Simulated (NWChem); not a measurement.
CH$_{4}$Si: GW calculation

CH$_{4}$Si, multiplicity 3, SMILES [CH][SiH3], computed with G0W0 (HF)/IGLO-II, UHF (NWChem 7.3.0).

The geometry comes from this level: GFN2-xTB.

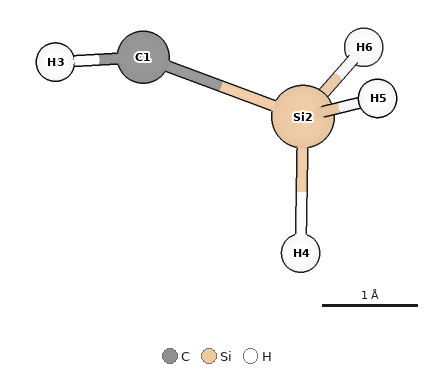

Fig. 1: The input geometry (ball-and-stick view, seen at a tilt; atoms are numbered from 1 in the order of the input). Bond lengths as drawn: C–H 1.07 Å, C–Si 1.81 Å and H–Si 1.46 to 1.47 Å.

## Key numbers

- outcome: converged
- total energy: −329.031210 hartree
- basis functions: 81
- ⟨S²⟩: 2.022
- dipole moment: 0.54 D
- hardware: 1 thread of Intel Xeon @ 2.50GHz (Skylake/Cascade Lake), 16 GiB of memory available, shared host
- wall time: 7.2 s
- peak memory: 0.12 GiB

## The input
```
START struct
memory 2200 mb
GEOMETRY noautoz
load struct.xyz
END
BASIS spherical
* library iglo-ii
END
BASIS "ri basis" spherical bse
* library def2-universal-JKFIT
END
DFT
xc hfexch
mult 3
convergence energy 1e-06
direct
noprint "final vectors analysis"
END
GW
method cdgw
states alpha occ 1 vir 2
states beta occ 1 vir 2
rpa
END
TASK dft gw
```

## File struct.xyz
```
6

C      0.667310    -0.852170     0.734600
Si    -0.258900     0.404300    -0.178590
H      1.137890    -1.813490     0.730980
H     -1.544120    -0.143200    -0.644620
H      0.511450     0.860970    -1.347520
H     -0.513620     1.543590     0.705170
```

Command:
```bash
nwchem struct.nw > struct.out
```

## The program's output
```
Northwest Computational Chemistry Package (NWChem) 7.3.0
             --------------------------------------------------------

           Job information
           ---------------

    nwchem branch   = 7.3.0
    use scalapack   = T
    input           = struct.nw
    prefix          = struct.
    data base       = ./struct.db
    status          = startup
    nproc           =        1

           Memory information
           ------------------

    heap     =     72089600 doubles =      550.0 Mbytes
    stack    =     72089597 doubles =      550.0 Mbytes
    global   =    144179200 doubles =     1100.0 Mbytes (distinct from heap & stack)
    total    =    288358397 doubles =     2200.0 Mbytes
    verify   = yes
    hardfail = no

           Directory information
           ---------------------

  0 permanent = .
  0 scratch   = .

                                NWChem Input Module
                                -------------------

 Scaling coordinates for geometry "geometry" by  1.889725989
 (inverse scale =  0.529177249)

 C1  symmetry detected

                             Geometry "geometry" -> ""
                             -------------------------

 Output coordinates in angstroms (scale by  1.889725989 to convert to a.u.)

  No.       Tag          Charge          X              Y              Z
 ---- ---------------- ---------- -------------- -------------- --------------
    1 C                    6.0000     0.07226615     1.30397849     0.00006901
    2 Si                  14.0000     0.00443825    -0.50320086     0.00002964
    3 H                    1.0000    -0.46145966     2.23173445    -0.00056945
    4 H                    1.0000    -0.69708875    -0.99037436    -1.19965886
    5 H                    1.0000    -0.70755216    -0.98986847     1.19359918
    6 H                    1.0000     1.37036822    -1.03055057     0.00580010

      Atomic Mass
      -----------

      C                 12.000000
      Si                27.976930
      H                  1.007825

 Effective nuclear repulsion energy (a.u.)      49.9894651905

            Nuclear Dipole moment (a.u.)
            ----------------------------
        X                 Y               Z
 ---------------- ---------------- ----------------
     0.0000000000     0.0000000000    -0.0000000000

            XYZ format geometry
            -------------------
     6
 geometry
 C                     0.07226615     1.30397849     0.00006901
 Si                    0.00443825    -0.50320086     0.00002964
 H                    -0.46145966     2.23173445    -0.00056945
 H                    -0.69708875    -0.99037436    -1.19965886
 H                    -0.70755216    -0.98986847     1.19359918
 H                     1.37036822    -1.03055057     0.00580010

 ==============================================================================
                                internuclear distances
 ------------------------------------------------------------------------------
       center one      |      center two      | atomic units |  angstroms
 ------------------------------------------------------------------------------
    2 Si               |   1 C                |     3.41748  |     1.80845
    3 H                |   1 C                |     2.02262  |     1.07032
    4 H                |   2 Si               |     2.78293  |     1.47266
    5 H                |   2 Si               |     2.78270  |     1.47254
    6 H                |   2 Si               |     2.76695  |     1.46420
 ------------------------------------------------------------------------------
                         number of included internuclear distances:          5
 ==============================================================================

 ==============================================================================
                                 internuclear angles
 ------------------------------------------------------------------------------
        center 1       |       center 2       |       center 3       |  degrees
 ------------------------------------------------------------------------------
    2 Si               |   1 C                |   3 H                |   147.94
    1 C                |   2 Si               |   4 H                |   110.39
    1 C                |   2 Si               |   5 H                |   110.39
    1 C                |   2 Si               |   6 H                |   108.96
    4 H                |   2 Si               |   5 H                |   108.70
    4 H                |   2 Si               |   6 H                |   109.18
    5 H                |   2 Si               |   6 H                |   109.20
 ------------------------------------------------------------------------------
                            number of included internuclear angles:          7
 ==============================================================================

 Summary of "ao basis" -> "" (spherical)
 ------------------------------------------------------------------------------
       Tag                 Description            Shells   Functions and Types
 ---------------- ------------------------------  ------  ---------------------
 *                          iglo-ii                   on all atoms

 Summary of "ri basis" -> "" (spherical)
 ------------------------------------------------------------------------------
       Tag                 Description            Shells   Functions and Types
 ---------------- ------------------------------  ------  ---------------------
 *                    def2-universal-JKFIT            on all atoms

  xc_inp: hfexch multiplicative factor not found.

                                 NWChem GW Module
                                 ----------------

                                 NWChem DFT Module
                                 -----------------

                      Basis "ao basis" -> "ao basis" (spherical)
                      -----
  [basis functions not shown]

 Summary of "ao basis" -> "ao basis" (spherical)
 ------------------------------------------------------------------------------
       Tag                 Description            Shells   Functions and Types
 ---------------- ------------------------------  ------  ---------------------
 C                          iglo-ii                 10       22   5s4p1d
 Si                         iglo-ii                 15       35   7s6p2d
 H                          iglo-ii                  4        6   3s1p

 Summary of "ao basis" -> "ao basis" (spherical)
 ------------------------------------------------------------------------------
       Tag                 Description            Shells   Functions and Types
 ---------------- ------------------------------  ------  ---------------------
 C                          iglo-ii                 10       22   5s4p1d
 Si                         iglo-ii                 15       35   7s6p2d
 H                          iglo-ii                  4        6   3s1p

  Caching 1-el integrals

            General Information
            -------------------
          SCF calculation type: DFT
          Wavefunction type:  spin polarized.
          No. of atoms     :     6
          No. of electrons :    24
           Alpha electrons :    13
            Beta electrons :    11
          Charge           :     0
          Spin multiplicity:     3
          Use of symmetry is: off; symmetry adaption is: off
          Maximum number of iterations:  50
          This is a Direct SCF calculation.
          AO basis - number of functions:    81
                     number of shells:    41
          Convergence on energy requested:  1.00D-06
          Convergence on density requested:  1.00D-05
          Convergence on gradient requested:  5.00D-04

              XC Information
              --------------
                     Hartree-Fock (Exact) Exchange  1.000

          Convergence Information
          -----------------------
          Convergence aids based upon iterative change in
          total energy or number of iterations.
          Levelshifting, if invoked, occurs when the
          HOMO/LUMO gap drops below (HL_TOL):  1.00D-02
          DIIS, if invoked, will attempt to extrapolate
          using up to (NFOCK): 10 stored Fock matrices.

                    Damping( 0%)  Levelshifting(0.5)       DIIS
                  --------------- ------------------- ---------------
          dE  on:    start            ASAP                start
          dE off:    2 iters         50 iters            50 iters

      Screening Tolerance Information
      -------------------------------
          Density screening/tol_rho:  1.00D-10
          AO Gaussian exp screening on grid/accAOfunc:  14
          CD Gaussian exp screening on grid/accCDfunc:  20
          XC Gaussian exp screening on grid/accXCfunc:  20
          Schwarz screening/accCoul:  1.00D-08

      Superposition of Atomic Density Guess
      -------------------------------------

 Sum of atomic energies:        -328.47955763

      Non-variational initial energy
      ------------------------------

 Total energy =    -328.997411
 1-e energy   =    -551.863619
 2-e energy   =     172.876743
 HOMO         =      -0.179284
 LUMO         =      -0.162655

   Time after variat. SCF:      0.2
   Time prior to 1st pass:      0.2

           Memory utilization after 1st SCF pass:
           Heap Space remaining (MW):       72.09            72086784
          Stack Space remaining (MW):       72.09            72088708

   convergence    iter        energy       DeltaE   RMS-Dens  Diis-err    time
 ---------------- ----- ----------------- --------- --------- ---------  ------
 d= 0,ls=0.0,diis     1   -328.9742551315 -3.79D+02  2.45D-03  3.36D-02     0.6
                                                     1.83D-03  4.10D-02
 d= 0,ls=0.0,diis     2   -329.0217123330 -4.75D-02  1.20D-03  3.92D-03     1.0
                                                     9.94D-04  6.87D-03
 d= 0,ls=0.0,diis     3   -329.0300467229 -8.33D-03  3.71D-04  5.12D-04     1.4
                                                     3.16D-04  6.20D-04
 d= 0,ls=0.0,diis     4   -329.0309518381 -9.05D-04  1.69D-04  7.57D-05     1.8
                                                     1.96D-04  1.68D-04
 d= 0,ls=0.0,diis     5   -329.0311677864 -2.16D-04  9.14D-05  1.66D-05     2.3
                                                     9.59D-05  2.02D-05
  Resetting Diis
 d= 0,ls=0.0,diis     6   -329.0312062512 -3.85D-05  2.74D-05  1.31D-06     2.8
                                                     3.14D-05  1.94D-06
 d= 0,ls=0.0,diis     7   -329.0312097639 -3.51D-06  4.32D-06  1.29D-07     3.2
                                                     4.89D-06  1.79D-07
 d= 0,ls=0.0,diis     8   -329.0312099960 -2.32D-07  5.12D-06  4.65D-08     3.6
                                                     5.63D-06  6.41D-08

         Total DFT energy =     -329.031209995958
      One electron energy =     -553.332286143756
           Coulomb energy =      201.325330307958
    Exchange-Corr. energy =      -27.013719350676
 Nuclear repulsion energy =       49.989465190516

 Numeric. integr. density =        0.000000000000

     Total iterative time =      3.4s

   alpha - beta orbital overlaps
   -----------------------------

   alpha      1      2      3      4      5      6      7      8      9     10
    beta      1      2      3      6      5      4      7      8      9     11
 overlap   1.000  1.000  1.000  0.927  1.000  0.927  0.926  0.942  0.968  0.940

   alpha     11     12     13     14     15     16     17     18     19     20
    beta     10     12     13     14     15     17     18     16     19     20
 overlap   0.937  0.834  0.855  0.933  0.931  0.849  0.946  0.896  0.969  0.966

   alpha     21     22     23     24     25     26     27     28     29     30
    beta     21     24     21     22     25     26     27     28     29     30
 overlap   0.654  0.901  0.736  0.860  0.846  0.967  0.965  0.973  0.996  0.983

   alpha     31     32     33     34     35     36     37     38     39     40
    beta     31     32     33     34     35     36     37     38     39     40
 overlap   0.994  0.985  1.000  0.992  0.992  1.000  0.997  0.999  0.995  0.997

   alpha     41     42     43     44     45     46     47     48     49     50
    beta     41     42     43     44     45     46     47     48     49     50
 overlap   1.000  0.997  0.998  0.992  0.947  0.962  0.907  0.959  0.874  0.913

   alpha     51     52     53     54     55     56     57     58     59     60
    beta     51     52     53     54     55     56     57     58     59     60
 overlap   0.969  0.937  0.964  0.902  0.941  0.975  0.999  0.996  0.997  0.997

   alpha     61     62     63     64     65     66     67     68     69     70
    beta     61     62     63     64     65     66     67     68     69     70
 overlap   0.997  0.997  0.997  0.999  1.000  1.000  1.000  1.000  1.000  1.000

   alpha     71     72     73     74     75     76     77     78     79     80
    beta     71     72     73     74     75     76     77     78     79     80
 overlap   1.000  1.000  1.000  1.000  1.000  1.000  1.000  1.000  1.000  1.000

   alpha     81
    beta     81
 overlap   1.000

     --------------------------
     Expectation value of S2:
     --------------------------
      <S2> =      2.0217 (Exact =     2.0000)

 center of mass
 --------------
 x =   0.02111592 y =   0.03368973 z =   0.00003529

 moments of inertia (a.u.)
 ------------------
         137.224165265101           0.000000000000          -0.000000000000
           0.000000000000          21.588965914780           0.000000000000
          -0.000000000000           0.000000000000         138.198773852939

     Multipole analysis of the density
     ---------------------------------

     L   x y z        total         alpha         beta         nuclear
     -   - - -        -----         -----         ----         -------
     0   0 0 0     -0.000000    -13.000000    -11.000000     24.000000

     1   1 0 0     -0.167648     -0.370607      0.202959      0.000000
     1   0 1 0      0.131517     -2.285054      2.416570      0.000000
     1   0 0 1      0.000006     -0.000248      0.000254     -0.000000

     2   2 0 0    -16.710677    -15.473477    -12.339736     11.102535
     2   1 1 0     -0.842668     -0.694077      1.698336     -1.846927
     2   1 0 1      0.000435      0.000747     -0.000233     -0.000079
     2   0 2 0    -15.495053    -53.401119    -39.766257     77.672323
     2   0 1 1     -0.001616     -0.001879      0.001376     -0.001114
     2   0 0 2    -16.980816    -15.320863    -11.887104     10.227151

                             ***********************
                             ***        GW       ***
                             ***********************

                      Basis "ri basis" -> "ri basis" (spherical)
                      -----
  [basis functions not shown]

 Summary of "ri basis" -> "ri basis" (spherical)
 ------------------------------------------------------------------------------
       Tag                 Description            Shells   Functions and Types
 ---------------- ------------------------------  ------  ---------------------
 C                    def2-universal-JKFIT          25       75   10s8p5d1f1g
 Si                   def2-universal-JKFIT          38      128   13s11p9d4f1g
 H                    def2-universal-JKFIT           6       18   2s2p2d

                 Memory Information
                 ------------------
          Available GA per process is          1099.9 MBs
          Available stack per process is        550.0 MBs
          Available heap per process is         549.9 MBs

          Peak memory in Initialization
              Peak GA per process is                  5.4 MBs
              Peak stack per process is               0.1 MBs
              Peak heap per process is                5.5 MBs
              Memory not in MA per process            0.0 MBs

          Peak memory in CDGW Calculation
              Peak GA per process is                  6.6 MBs
              Peak stack per process is               1.2 MBs
              Peak heap per process is                1.4 MBs
              Memory not in MA per process            0.0 MBs

          Computing 2-center integrals
          Computing Inverse Cholesky factor
          Computing 3-center integrals
          Computing Vxc
          Computing Sigma_x
          Computing W(iw) on the imaginary grid
          Solving quasiparticle equations

                  Alpha Orbitals
          State     Energy (eV)     Error (eV)
          -----------------------------------
@GW        13        -10.929           0.004
@GW        14          3.582           0.004
@GW        15          4.207           0.004

                   Beta Orbitals
          State     Energy (eV)     Error (eV)
          -----------------------------------
@GW        11        -13.120           0.003
@GW        12          1.156           0.003
@GW        13          1.309           0.002

  Exact exchange energy   =          -27.013643920110
 RPA correlation energy   =           -0.559498612311
  GM correlation energy   =           -1.044319023370

       Total RPA energy   =         -329.590626360406
        Total GM energy   =         -330.075446771465

     GW Timing Statistics
   ------------------------
   Init.   :          0.1s
     ERIs  :          0.5s
     Distr.:          0.0s
     Vxc   :          0.4s
   Vmo     :          0.0s
   iW      :          1.5s
   I_n     :          0.0s
   R_n     :          0.0s
   GW total:          2.5s

 Task  times  cpu:        6.1s     wall:        6.1s
 Total times  cpu:        6.1s     wall:        6.1s
```
